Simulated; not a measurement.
## Run report: Sb, geometry relaxation

The run: geometry relaxation of Sb (P6₃/mmc, 2 atoms in the cell). Method and program: DFT, LDA, PAW with the program's default frozen-core files, scalar-relativistic, no spin polarisation.

Its volume is 0.68 times that of the source entry. It belongs to a series of runs on one base structure; here: shape and atoms relaxed at 0.68 of the volume. Figures and captions count atoms from 1; the log counts them from 0 in places.

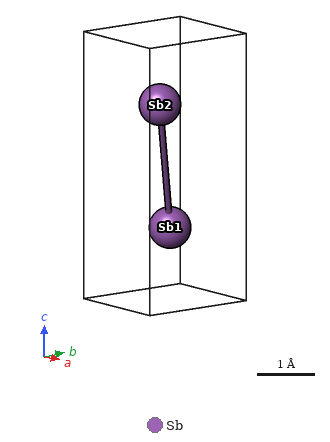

**Figure 1.** The starting structure (ball-and-stick view of the cell of the calculation, seen slightly off an axis; atoms are numbered from 1 in the order of the input). An atom can appear more than once, as a periodic image. Near neighbours in the periodic cell (some may lie outside the picture): Sb has 12 Sb at 2.91 to 2.92 Å.

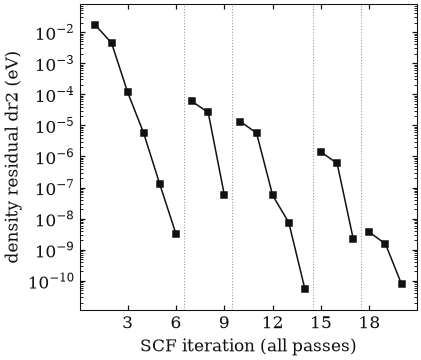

**Figure 2.** Convergence of the self-consistent field: density residual dr2 against the SCF iteration. The dotted lines part the SCF passes of the relaxation: geometry steps, rejected trials and re-solves on a re-selected basis. The 5 passes take 3 to 6 iterations each, 20 in all.

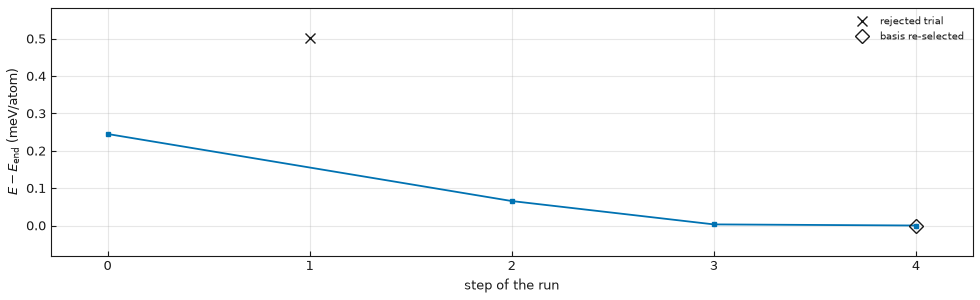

**Figure 3.** Progress of the relaxation, step by step (the first geometry is step 0 here and step 1 in the log). After 3 geometry steps the energy has fallen by 0.2 meV per atom. All forces vanish by symmetry, so only the cell relaxes. Pressure: 65.94 GPa at the start and 65.92 GPa at the end. The line search rejected the trial step at point 1 (counted from 0) and went back. The atoms keep their places relative to the cell (all moves are under 0.005 Å). Among the contacts that change: Sb1–Sb2 2.918 → 2.913 Å, Sb1–Sb1 2.906 → 2.911 Å. The space group stays P6_3/mmc (No. 194). A last SCF at the same geometry on a re-selected plane-wave basis shifts the energy by next to nothing (0.0 meV per atom). (Atoms are counted from 1 in the order of the input.)

These pictures come from the run below.

### The input
```yaml
crystal:
  lattice:
    - [2.9059435184, 0.0, 0.0]
    - [-1.4529717592, 2.5166209089, 0.0]
    - [0.0, 0.0, 4.7748010108]
  atoms:
    - { symbol: Sb, position: [0.3333333333, 0.6666666667, 0.25] }
    - { symbol: Sb, position: [0.6666666667, 0.3333333333, 0.75] }
kpoints:
  mp_grid: { grid: [14, 14, 8] }
scf:
  occupations: { method: fermi_dirac, width: 0.05 }
hamiltonian:
  xc: lda
  pseudopotentials: { kind: paw }
output:
  forces: true
  stress: true
relax:
  f_tol: 0.005
  max_steps: 30
  cell: { stress_tol: 0.23, fix: [volume] }
```

Command:
```bash
dft run input.yaml --threads 1 --pin off --max-ram 2048MiB --backend cpu --events-out ev --progress --plain --runs-dir out
```

### The program's output
```
Engine: dft, x86_64-unknown-linux-gnu
Pseudopotentials: kind: paw
Pseudopotential: Sb, paw, valence charge 15, recommended cutoff 420 eV (normal), Sb.paw
Functional definition: SPW92
  exchange = slater_x
  correlation = pw_c
Crystal: 2 atoms, lattice volume = 34.919 Å³
Basis set: ecut = 420 eV, 699 PW (Γ)
Bands: 19, of which v1, the nominal top of the filled ones, is band 15 counted from 1 (14 counted from 0)
Symmetry: 24 space group operations
Space group: P63/mmc (ITA 194), of the structure as read, at distance tolerance 3.3e-5 Å
k-points: 120 of 1568
Non-local potential: Sb, projectors of the file, l = 0: 2, l = 1: 2, l = 2: 2, l = 3: 2
PAW form: soft (Blöchl's): semilocal exchange-correlation on the pseudo side does not see the compensation charge
PAW frozen core: Sb, regenerated for the run's functional, and the local potential with it (the file was generated under x = pbe(κ = 0.804, μ = 0.2195149727645171), c = pbe(β = 0.06672455060314922))
PAW one-centre angular grid: Sb, 590 points (default); XC on 64 Gauss nodes
Initial density: superposition of atomic densities (neutral atoms: chi_scale 0, normalization atom), corrected by the library's trained network
Initial wavefunctions: pseudopotential atomic-orbital guess
Functional: x = slater, c = lda
SCF iter   1: F=—  HF=-12668.786711 eV  |F-HF|=—  |Δ(HF+E_count)|=         —  Δρ=1.13e-2  dr2=1.68e-2  ethr=1.77e-3  ⟨swp⟩=5.9  Hψ=11417  notcnv=0
preconditioner: auto → Kerker (q_TF=auto, 2.660 Å⁻¹)  [metal: Δε(μ)=0.043 eV  Ē_g=26.231 eV  σ=0.050 eV  W_gap=0.21  n_scr=10 (ndim 8)  ℏωp=34.4 eV  f_vac=0.000  D(μ)=1.02/eV (n_scr^D=2)]
SCF iter   2: F=—  HF=-12668.781514 eV  |F-HF|=—  |Δ(HF+E_count)|=   5.20e-3  Δρ=5.79e-3  dr2=4.51e-3  ethr=5.61e-5  ⟨swp⟩=2.1  Hψ=4146  notcnv=0  defer=4
SCF iter   3: F=—  HF=-12668.779888 eV  |F-HF|=—  |Δ(HF+E_count)|=   1.63e-3  Δρ=7.55e-4  dr2=1.17e-4  ethr=1.50e-5  ⟨swp⟩=2.7  Hψ=3430  notcnv=0  defer=4
SCF iter   4: F=—  HF=-12668.779867 eV  |F-HF|=—  |Δ(HF+E_count)|=   2.16e-5  Δρ=1.37e-4  dr2=5.55e-6  ethr=3.90e-7  ⟨swp⟩=2.0  Hψ=2566  notcnv=0  defer=4
SCF iter   5: F=—  HF=-12668.779864 eV  |F-HF|=—  |Δ(HF+E_count)|=   2.58e-6  Δρ=1.87e-5  dr2=1.26e-7  ethr=1.85e-8  ⟨swp⟩=2.0  Hψ=2867  notcnv=0  defer=4
SCF iter   6: F=-12668.779864 eV  HF=-12668.779864 eV  |F-HF|=2.11e-9  |Δ(HF+E_count)|=   1.01e-9  Δρ=3.61e-6  dr2=3.23e-9  ethr=3.33e-10  ⟨swp⟩=4.0  Hψ=6943  notcnv=0
SCF 1 converged in 6 iterations: F = -12668.779864 eV  dr2 = 3.23e-9
  greatest PAW one-centre occupation: 0.999 electrons in one spin orbital (limit 2), on the Sb atom at site 1 (counted from 0), in its partial waves of l = 2
relax step   1: F+E_penalty+E_count = -12668.77986425 eV  Δ(F+E_penalty+E_count) = +0.000e0 eV  max|allowed force component| = 1.018e-16 eV/Å  Δτ_max = 0.0000 Å  P = +65.944 GPa  Ω = 34.919 Å³  fix = [volume]  reactions: volume +65.944 GPa  (6 SCF iters, dr2 threshold 1.00e-7 eV, accepted)
Basis set: ecut = 420 eV, 687 PW (Γ)
Initial density: handed on by an earlier stage of this run
Initial wavefunctions: those handed on with the density
iter 1 solved again at ethr=3.95e-7 eV; its pass at ethr=3.10e-3 eV (dr2=1.18e-4 eV) is discarded
SCF iter   1: F=—  HF=-12668.779362 eV  |F-HF|=—  |Δ(HF+E_count)|=         —  Δρ=4.62e-4  dr2=5.88e-5  ethr=3.95e-7  ⟨swp⟩=3.0  Hψ=14275  notcnv=0
preconditioner: auto → Kerker (q_TF=auto, 2.660 Å⁻¹)  [metal: Δε(μ)=0.012 eV  Ē_g=26.301 eV  σ=0.050 eV  W_gap=0.06  n_scr=10 (ndim 8)  ℏωp=34.4 eV  f_vac=0.000  D(μ)=1.64/eV (n_scr^D=22)]
SCF iter   2: F=—  HF=-12668.779354 eV  |F-HF|=—  |Δ(HF+E_count)|=   7.47e-6  Δρ=3.01e-4  dr2=2.60e-5  ethr=1.96e-7  ⟨swp⟩=1.0  Hψ=2280  notcnv=0
SCF iter   3: F=-12668.779348 eV  HF=-12668.779348 eV  |F-HF|=2.33e-8  |Δ(HF+E_count)|=   6.62e-6  Δρ=1.85e-5  dr2=5.84e-8  ethr=6.67e-10  ⟨swp⟩=3.8  Hψ=9313  notcnv=0
SCF 2 converged in 3 iterations: F = -12668.779348 eV  dr2 = 5.84e-8
relax step   2: F+E_penalty+E_count = -12668.77934774 eV  Δ(F+E_penalty+E_count) = +5.165e-4 eV  max|allowed force component| = 2.082e-17 eV/Å  Δτ_max = 0.0000 Å  P = +65.841 GPa  Ω = 34.919 Å³  energy of the carried Pulay correction = +1.471e-6 eV  fix = [volume]  (3 SCF iters, dr2 threshold 2.00e-7 eV, rejected (line search))
iter 1 solved again at ethr=4.24e-8 eV; its pass at ethr=3.10e-3 eV (dr2=1.27e-5 eV) is discarded
SCF iter   1: F=—  HF=-12668.780223 eV  |F-HF|=—  |Δ(HF+E_count)|=         —  Δρ=2.53e-4  dr2=1.33e-5  ethr=4.24e-8  ⟨swp⟩=3.0  Hψ=13673  notcnv=0
preconditioner: auto → Kerker (q_TF=auto, 2.660 Å⁻¹)  [metal: Δε(μ)=0.047 eV  Ē_g=26.305 eV  σ=0.050 eV  W_gap=0.23  n_scr=10 (ndim 8)  ℏωp=34.4 eV  f_vac=0.000  D(μ)=1.25/eV (n_scr^D=8)]
SCF iter   2: F=—  HF=-12668.780221 eV  |F-HF|=—  |Δ(HF+E_count)|=   2.02e-6  Δρ=1.61e-4  dr2=5.66e-6  ethr=4.24e-8  ⟨swp⟩=1.1  Hψ=2287  notcnv=0
SCF iter   3: F=—  HF=-12668.780225 eV  |F-HF|=—  |Δ(HF+E_count)|=   3.25e-6  Δρ=1.36e-5  dr2=5.58e-8  ethr=1.89e-8  ⟨swp⟩=1.2  Hψ=2310  notcnv=0
SCF iter   4: F=—  HF=-12668.780223 eV  |F-HF|=—  |Δ(HF+E_count)|=   1.98e-6  Δρ=5.34e-6  dr2=7.49e-9  ethr=1.86e-10  ⟨swp⟩=2.8  Hψ=3915  notcnv=0
SCF iter   5: F=-12668.780223 eV  HF=-12668.780223 eV  |F-HF|=2.00e-11  |Δ(HF+E_count)|=   1.53e-9  Δρ=6.30e-7  dr2=5.46e-11  ethr=1.41e-12  ⟨swp⟩=3.0  Hψ=8526  notcnv=0
SCF 3 converged in 5 iterations: F = -12668.780223 eV  dr2 = 5.46e-11
relax step   3: F+E_penalty+E_count = -12668.78022259 eV  Δ(F+E_penalty+E_count) = -3.583e-4 eV  max|allowed force component| = 6.476e-17 eV/Å  Δτ_max = 0.0000 Å  P = +65.914 GPa  Ω = 34.919 Å³  energy of the carried Pulay correction = +7.179e-7 eV  fix = [volume]  reactions: volume +65.914 GPa  (5 SCF iters, accepted)
iter 1 solved again at ethr=2.62e-9 eV; its pass at ethr=3.10e-3 eV (dr2=7.86e-7 eV) is discarded
SCF iter   1: F=—  HF=-12668.780348 eV  |F-HF|=—  |Δ(HF+E_count)|=         —  Δρ=6.66e-5  dr2=1.39e-6  ethr=2.62e-9  ⟨swp⟩=3.0  Hψ=13660  notcnv=0
preconditioner: auto → Kerker (q_TF=auto, 2.660 Å⁻¹)  [metal: Δε(μ)=0.047 eV  Ē_g=26.305 eV  σ=0.050 eV  W_gap=0.23  n_scr=10 (ndim 8)  ℏωp=34.4 eV  f_vac=0.000  D(μ)=1.15/eV (n_scr^D=2)]
SCF iter   2: F=—  HF=-12668.780348 eV  |F-HF|=—  |Δ(HF+E_count)|=   2.12e-7  Δρ=4.32e-5  dr2=6.00e-7  ethr=2.62e-9  ⟨swp⟩=1.1  Hψ=2291  notcnv=0
SCF iter   3: F=-12668.780348 eV  HF=-12668.780348 eV  |F-HF|=1.04e-10  |Δ(HF+E_count)|=   1.82e-7  Δρ=3.13e-6  dr2=2.22e-9  ethr=6.67e-10  ⟨swp⟩=3.0  Hψ=7669  notcnv=0
SCF 4 converged in 3 iterations: F = -12668.780348 eV  dr2 = 2.22e-9
relax step   4: F+E_penalty+E_count = -12668.78034763 eV  Δ(F+E_penalty+E_count) = -1.250e-4 eV  max|allowed force component| = 8.327e-17 eV/Å  Δτ_max = 0.0000 Å  P = +65.923 GPa  Ω = 34.919 Å³  energy of the carried Pulay correction = +5.081e-7 eV  fix = [volume]  reactions: volume +65.923 GPa  (3 SCF iters, dr2 threshold 2.00e-7 eV, accepted)
Initial wavefunctions: pseudopotential atomic-orbital guess (no wavefunctions were taken with the density)
iter 1 solved again at ethr=5.26e-8 eV; its pass at ethr=3.10e-3 eV (dr2=1.58e-5 eV) is discarded
SCF iter   1: F=—  HF=-12668.780354 eV  |F-HF|=—  |Δ(HF+E_count)|=         —  Δρ=6.28e-6  dr2=3.67e-9  ethr=5.26e-8  ⟨swp⟩=2.8  Hψ=16378  notcnv=0
SCF iter   2: F=—  HF=-12668.780354 eV  |F-HF|=—  |Δ(HF+E_count)|=   2.18e-8  Δρ=3.63e-6  dr2=1.54e-9  ethr=1.22e-11  ⟨swp⟩=2.8  Hψ=4397  notcnv=0
SCF iter   3: F=-12668.780354 eV  HF=-12668.780354 eV  |F-HF|=1.20e-10  |Δ(HF+E_count)|=  5.82e-10  Δρ=5.55e-7  dr2=7.71e-11  ethr=1.41e-12  ⟨swp⟩=3.0  Hψ=9112  notcnv=0
SCF 5 converged in 3 iterations: F = -12668.780354 eV  dr2 = 7.71e-11
relax step   5: F+E_penalty+E_count = -12668.78035364 eV  Δ(F+E_penalty+E_count) = -6.013e-6 eV  max|allowed force component| = 1.018e-16 eV/Å  Δτ_max = 0.0000 Å  P = +65.924 GPa  Ω = 34.919 Å³  fix = [volume]  reactions: volume +65.924 GPa  stress off target by 1.02e-1 GPa on what of the cell is left free  SCF on the basis re-selected at this cell (its energy is not comparable with the rows above)  (3 SCF iters)
basis re-selected at this cell: Δ(F+E_penalty+E_count) = -6.013e-6 eV, ΔP = +0.001 GPa vs the last step (what re-selecting the basis moved, of the pressure what is left beyond the Pulay correction that the steps carried, after the strain that the cell walked since its last selection, with what the two solves' SCF thresholds leave and, on support functions, any second-order correction that the steps lacked; it is no measure of the basis error at this ecutwfc). This SCF's stress stands 1.02e-1 GPa from its target on what of the cell is left free (relax.cell.stress_tol is 2.30e-1 GPa) and its largest allowed force component is 1.02e-16 eV/Å (relax.f_tol is 5.00e-3 eV/Å): within both
SCF converged after 3 iterations
Free energy (F): -12668.780354 eV
Harris-Foulkes:  -12668.780354 eV  (|F-HF|=1.20e-10)
Internal energy: -12668.770536 eV  (E = F + TS)
E sigma→0 (E₀):  -12668.775445 eV
Entropy (-TS):   -0.009818 eV (-4.909 meV/atom)
Fermi energy:    19.950407 eV
--- Per-component energies (eV) ---
  E_band       = -62.545506
  E_kinetic    = 437.174591
  E_local      = -2155.715179  (includes V_loc(G=0)·N_el)
  E_nonlocal   = 736.308154
  E_hartree    = 1059.420381
  E_xc         = -285.516352
  E_vxc        = -207.262235  (∫ρ·V_xc dr)
  E_paw        = -8854.554439  (= ΣΔE_a)
  E_vpaw       = -991.892087  (= ΣTr[D̂ρ^β])
  E_aug_tail   = -0.000004  (compensation charges beyond the density's cutoff)
  E_ewald      = -3607.005333
  E_core_change = 1.117647  (= ΣΔE_core)
  E_smearing   = -0.009818  (= −TS)
  E_closure    = 0.000000  (closes the sum)
  Σ components = -12668.780354   (vs F -12668.780354, Δ=0.00e0)
--- Forces (eV/Å), atoms counted from 1 ---
  atom   1  Sb     0.00000000    -0.00000000    -0.00000000
  atom   2  Sb     0.00000000     0.00000000     0.00000000
  max |Σ_I F_I| component: 1.85e-17 eV/Å
--- Stress (GPa, compression-positive) ---
       65.872694       0.000000      -0.000000
       -0.000000      65.872694      -0.000000
       -0.000000      -0.000000      66.026239
  P = ⅓ Tr σ = 65.9239 GPa (659.239 kbar)
--- Relaxed structure (4 steps of the walk, 3 accepted, 1 SCFs on fresh bases) ---
  F+E_penalty+E_count = -12668.78035364 eV   max|allowed force component| = 1.018e-16 eV/Å   (the final SCF, on the basis selected at the relaxed cell)
  cell:  # Å, volume = 34.9189 Å³
    - [2.910838125876997, -7.305718831456513e-33, 9.04162254370074e-20]
    - [-1.4554190629384984, 2.5208597633137644, -4.5208112718500536e-20]
    - [1.4856430686815294e-19, 6.0020701435115816e-33, 4.758756746847659]
  atoms:
    - { symbol: Sb, position: [0.3333333333333333, 0.6666666666666666, 0.24999999999999997] }
    - { symbol: Sb, position: [0.6666666666666666, 0.3333333333333333, 0.75] }
```

### Trajectory as extended XYZ (Å, eV, eV/Å), 5 frames, from step=1 to step=5
```
2
Lattice="2.9059 0.0000 0.0000 -1.4530 2.5166 0.0000 0.0000 0.0000 4.7748" Properties=species:S:1:pos:R:3:forces:R:3 step=1 energy=-12668.77986 pressure_GPa=65.94
Sb    0.0000    1.6777    1.1937    0.0000   0.0000   0.0000
Sb    1.4530    0.8389    3.5811    0.0000   0.0000   0.0000
2
Lattice="2.9202 0.0000 0.0000 -1.4601 2.5290 0.0000 0.0000 0.0000 4.7284" Properties=species:S:1:pos:R:3:forces:R:3 step=2 energy=-12668.77935 pressure_GPa=65.84 accepted=F
Sb    0.0000    1.6860    1.1821    0.0000   0.0000   0.0000
Sb    1.4601    0.8430    3.5463    0.0000   0.0000   0.0000
2
Lattice="2.9129 0.0000 0.0000 -1.4564 2.5226 0.0000 0.0000 0.0000 4.7521" Properties=species:S:1:pos:R:3:forces:R:3 step=3 energy=-12668.78022 pressure_GPa=65.91
Sb    0.0000    1.6817    1.1880    0.0000   0.0000   0.0000
Sb    1.4564    0.8409    3.5641    0.0000   0.0000   0.0000
2
Lattice="2.9108 0.0000 0.0000 -1.4554 2.5209 0.0000 0.0000 0.0000 4.7588" Properties=species:S:1:pos:R:3:forces:R:3 step=4 energy=-12668.78035 pressure_GPa=65.92
Sb    0.0000    1.6806    1.1897    0.0000   0.0000   0.0000
Sb    1.4554    0.8403    3.5691    0.0000   0.0000   0.0000
2
Lattice="2.9108 0.0000 0.0000 -1.4554 2.5209 0.0000 0.0000 0.0000 4.7588" Properties=species:S:1:pos:R:3:forces:R:3 step=5 energy=-12668.78035 pressure_GPa=65.92
Sb    0.0000    1.6806    1.1897    0.0000   0.0000   0.0000
Sb    1.4554    0.8403    3.5691    0.0000   0.0000   0.0000
```

### Key numbers

```csv
quantity,value
outcome,converged
space group (tolerance 0.01 Å),P6₃/mmc (194)
electrons treated,30
free energy,−12668.7804 eV
Fermi energy,19.950 eV
pressure,65.92 GPa
final volume,34.92 Å³
largest force (length of the vector) at the end,under 0.001 eV/Å
final cell,"a = 2.911 Å, b = 2.911 Å, c = 4.759 Å, α = 90.00°, β = 90.00°, γ = 120.00°"
hardware,"1 thread of AMD EPYC (Zen 5), 32 GiB of memory available, shared host"
wall time,4.1 s
peak memory,0.41 GiB
```

### Notes

The cell is under a pressure of 66 GPa at this level, so it is not at its equilibrium volume.
